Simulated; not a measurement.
# How the conductance of Os/LiF/Pt changes with thickness, part 2 of 7

Wanted: T(E), the conductance and its decay constant for Os/LiF/Pt. The lower electrode is Os hcp(0001), the upper one Pt fcc(111); the barrier is LiF rock salt(111) (F and F faces). In the first transport cell, after relaxation, the nearest pair of electrode and barrier is Os–F at 2.07 Å, along the normal, at the lower face and Pt–F at 2.15 Å, along the normal, at the upper one. All share a net of side 2.75 Å, which strains the lower electrode by +0.0 %, the upper one by -2.0 % and the barrier by -4.5 %, against typed lattice constants near PBE's. The first steps treat the bulk electrodes alone.

PBE DFT, plane waves, PAW files (the session's first sound run).

So far. Step 2 (The strained electrode, 2 atoms, electrode Os hcp(0001)): Little changed from the start: no atom moved by 0.005 Å and no cell edge by 0.1 %.

## 3. Layer spacing of the electrode, 3 atoms, electrode Pt fcc(111)

System of this step: Pt. The structure is trigonal, space group R-3m (No. 166). Conventional cell: a = 2.750 Å, b = 2.750 Å, c = 6.974 Å, α = 90.00°, β = 90.00°, γ = 120.00°. Nearest to Pt lie 12 Pt at 2.75 to 2.82 Å.

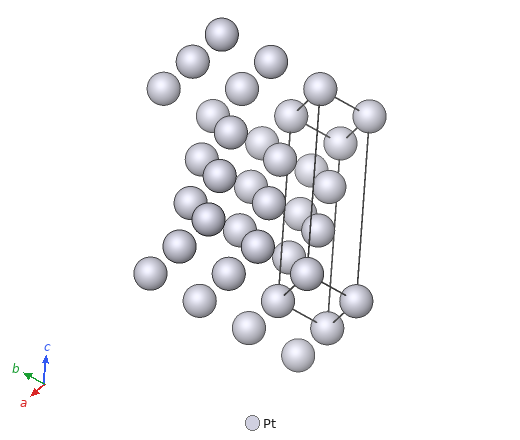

The cell of this step (platinum light grey). 2×3×1 cells are drawn. Some periodic images of atoms are drawn too.

The electrode is held to the junction's net and relaxed along the normal; its spacing is used for the ideal lead layers.

input.yaml reads:

```yaml
crystal:
  lattice:
    - [2.75, 0.0, 0.0]
    - [-1.375, 2.3815698604, 0.0]
    - [0.0, 0.0, 6.9743431454]
  atoms:
    - { symbol: Pt, position: [0.0, 0.0, 0.0] }
    - { symbol: Pt, position: [0.3333333333, 0.6666666667, 0.3333333333] }
    - { symbol: Pt, position: [0.6666666667, 0.3333333333, 0.6666666667] }
kpoints:
  mp_grid: { grid: [18, 18, 5] }
scf:
  occupations: { method: fermi_dirac, width: 0.1 }
  max_iter: 150
hamiltonian:
  xc: pbe
relax:
  f_tol: 0.01
  max_steps: 40
  cell: { fix: [a, b, angles] }
```

The run is started by

```
> dft run input.yaml --threads 4 --pin off --max-ram 10240MiB --backend cpu --events-out ev --progress --plain --runs-dir out
```

Numbers of over 12 decimals in the logs are rounded to 6 here.

The program printed:

```text
[...]
Crystal: 3 atoms, lattice volume = 45.677 Å³
Basis set: ecut = 420 eV, 881 PW (Γ), exchange–correlation on 40×40×96 points (8 copies of the dense FFT grid, shifted against one another)
Bands: 33, of which v1, the nominal top of the filled ones, is band 27 counted from 1 (26 counted from 0)
Symmetry: 36 space group operations
[...]
k-points: 165 of 1620
[...]
SCF iter   1: F=—  HF=-37569.079264 eV  |F-HF|=—  |Δ(HF+E_count)|=         —  Δρ=3.15e-3  dr2=8.47e-4  ethr=1.77e-3  ⟨swp⟩=5.2  Hψ=19175  notcnv=0
[...]
SCF iter   6: F=-37569.083239 eV  HF=-37569.083239 eV  |F-HF|=1.31e-10  |Δ(HF+E_count)|=   2.63e-9  Δρ=2.28e-6  dr2=1.88e-9  ethr=2.68e-11  ⟨swp⟩=1.9  Hψ=16434  notcnv=0
SCF 1 converged in 6 iterations: F = -37569.083239 eV  dr2 = 1.88e-9
[...]
relax step   1: F+E_penalty+E_count = -37569.08323912 eV  Δ(F+E_penalty+E_count) = +0.000e0 eV  max|allowed force component| = 4.598e-28 eV/Å  Δτ_max = 0.0000 Å  P = +7.968 GPa  Ω = 45.677 Å³  fix = [a, b, alpha, beta, gamma]  reactions: a +10.013, b +10.013 GPa  (6 SCF iters, dr2 threshold 1.00e-7 eV, accepted)
Crystal: 3 atoms, lattice volume = 46.627 Å³
Basis set: ecut = 420 eV, 905 PW (Γ), exchange–correlation on 40×40×96 points (8 copies of the dense FFT grid, shifted against one another)
[...]
SCF iter   6: F=-37569.085166 eV  HF=-37569.085166 eV  |F-HF|=3.49e-10  |Δ(HF+E_count)|=   9.02e-9  Δρ=3.03e-6  dr2=3.42e-9  ethr=1.21e-10  ⟨swp⟩=1.9  Hψ=15431  notcnv=0
SCF 2 converged in 6 iterations: F = -37569.085166 eV  dr2 = 3.42e-9
relax step   2: F+E_penalty+E_count = -37569.08516553 eV  Δ(F+E_penalty+E_count) = -1.926e-3 eV  max|allowed force component| = 1.460e-26 eV/Å  Δτ_max = 0.0000 Å  P = +2.876 GPa  Ω = 46.627 Å³  energy of the carried Pulay correction = -4.226e-4 eV  fix = [a, b, alpha, beta, gamma]  reactions: a +5.741, b +5.741 GPa  (6 SCF iters, dr2 threshold 3.00e-7 eV, accepted)
Crystal: 3 atoms, lattice volume = 46.224 Å³
[...]
SCF iter   6: F=-37569.089190 eV  HF=-37569.089190 eV  |F-HF|=5.09e-11  |Δ(HF+E_count)|=  7.42e-10  Δρ=1.23e-6  dr2=4.94e-10  ethr=1.61e-11  ⟨swp⟩=1.0  Hψ=14132  notcnv=0
SCF 3 converged in 6 iterations: F = -37569.089190 eV  dr2 = 4.94e-10
relax step   3: F+E_penalty+E_count = -37569.08919006 eV  Δ(F+E_penalty+E_count) = -4.025e-3 eV  max|allowed force component| = 8.171e-28 eV/Å  Δτ_max = 0.0000 Å  P = +4.926 GPa  Ω = 46.224 Å³  energy of the carried Pulay correction = -2.447e-4 eV  fix = [a, b, alpha, beta, gamma]  reactions: a +7.473, b +7.473 GPa  (6 SCF iters, dr2 threshold 3.00e-7 eV, accepted)
[...]
relax step   4: F+E_penalty+E_count = -37569.08921405 eV  Δ(F+E_penalty+E_count) = -2.399e-5 eV  max|allowed force component| = 2.538e-28 eV/Å  Δτ_max = 0.0000 Å  P = +5.060 GPa  Ω = 46.199 Å³  energy of the carried Pulay correction = -2.334e-4 eV  fix = [a, b, alpha, beta, gamma]  reactions: a +7.586, b +7.586 GPa  (6 SCF iters, dr2 threshold 7.13e-8 eV, accepted)
[...]
SCF iter   8: F=-37569.089433 eV  HF=-37569.089433 eV  |F-HF|=2.18e-11  |Δ(HF+E_count)|=  1.46e-11  Δρ=3.78e-10  dr2=4.28e-17  ethr=1.00e-12  ⟨swp⟩=1.8  Hψ=12927  notcnv=0
SCF 5 converged in 8 iterations: F = -37569.089433 eV  dr2 = 4.28e-17
relax step   5: F+E_penalty+E_count = -37569.08943254 eV  Δ(F+E_penalty+E_count) = -2.185e-4 eV  max|allowed force component| = 2.190e-29 eV/Å  Δτ_max = 0.0000 Å  P = +5.055 GPa  Ω = 46.199 Å³  fix = [a, b, alpha, beta, gamma]  reactions: a +7.583, b +7.583 GPa  stress off target by 1.69e-4 GPa on what of the cell is left free  SCF on the basis re-selected at this cell (its energy is not comparable with the rows above)  (8 SCF iters)
[...]
SCF converged after 8 iterations
Free energy (F): -37569.089433 eV
[...]
Internal energy: -37568.926614 eV  (E = F + TS)
E sigma→0 (E₀):  -37569.008024 eV
Entropy (-TS):   -0.162818 eV (-54.273 meV/atom)
Fermi energy:    22.764852 eV
[...]
--- Stress (GPa, compression-positive) ---
        7.582684      -0.000000      -0.000000
        0.000000       7.582684      -0.000000
        0.000000      -0.000000      -0.000169
  P = ⅓ Tr σ = 5.0551 GPa (50.551 kbar)
--- Relaxed structure (4 steps of the walk, 4 accepted, 1 SCFs on fresh bases) ---
[...]
cell:  # Å, volume = 46.1990 Å³
    - [2.750000, 0, 0]
    - [-1.375000, 2.381570, 0]
    - [0, 0, 7.054017]
  atoms:
    - { symbol: Pt, position: [0, 0, 0] }
    - { symbol: Pt, position: [0.333333, 0.666667, 0.333333] }
    - { symbol: Pt, position: [0.666667, 0.333333, 0.666667] }
```

Elapsed: 11 s, on 4 threads of Arm Neoverse V1, shared host; peak memory 0.52 GiB.

Relaxation path:

```
step  energy less that of the first step (eV)  largest force component (eV/Å)  pressure (GPa)  volume (Å³)
   1                                   0.0000                          0.0000            7.97        45.68
   2                                  -0.0019                          0.0000            2.88        46.63
   3                                  -0.0060                          0.0000            4.93        46.22
   4                                  -0.0060                          0.0000            5.06        46.20
  5*                                  -0.0062                          0.0000            5.06        46.20
```

Relaxation steps marked * repeat the geometry before them on a plane-wave basis chosen anew for their cell, so energy and pressure can jump there.

Forces are held to the 36 operations that the run works with; a distortion that breaks them can't arise in this run.

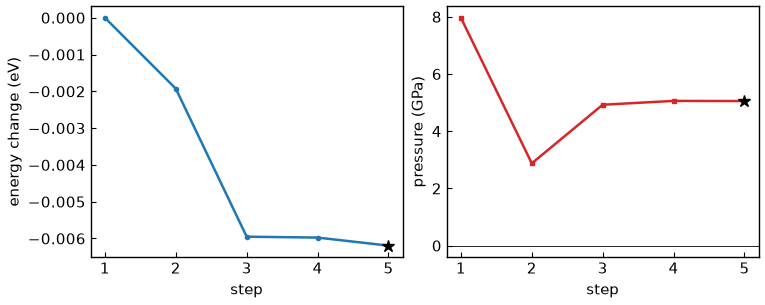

Energy and pressure along the relaxation. Stars mark steps on a basis chosen anew.

```csv
"conventional cell, symmetrised",before,after,change
a (Å),2.750,2.750,-0.0 %
b (Å),2.750,2.750,-0.0 %
c (Å),6.974,7.054,+1.1 %
volume (Å³/atom),15.23,15.40,+1.1 %
```

The relaxed structure:

```cif
data_structure
_symmetry_space_group_name_H-M 'P 1'
_symmetry_Int_Tables_number 1
_cell_length_a 2.7500
_cell_length_b 2.7500
_cell_length_c 7.0540
_cell_angle_alpha 90.000
_cell_angle_beta 90.000
_cell_angle_gamma 120.000
_cell_volume 46.20
loop_
_atom_site_label
_atom_site_type_symbol
_atom_site_fract_x
_atom_site_fract_y
_atom_site_fract_z
_atom_site_occupancy
Pt1 Pt 0.00000 0.00000 0.00000 1
Pt2 Pt 0.33333 0.66667 0.33333 1
Pt3 Pt 0.66667 0.33333 0.66667 1
```

Numbers from this step:

```
free energy  : -37569.0894 eV
Fermi energy : 22.76 eV
pressure     : 5.055 GPa
```

(Part 2 of 7 ends here.)

[Logs are printed without paths, hosts, clocks, repeated set-up lines and the standing remarks that a program may print on its own settings, such as how far it seeks lower states.]

[Hosts, paths, dates, database ids (printed as entryN), source tags and the programs' standing remarks are cut or masked in the printed files.]
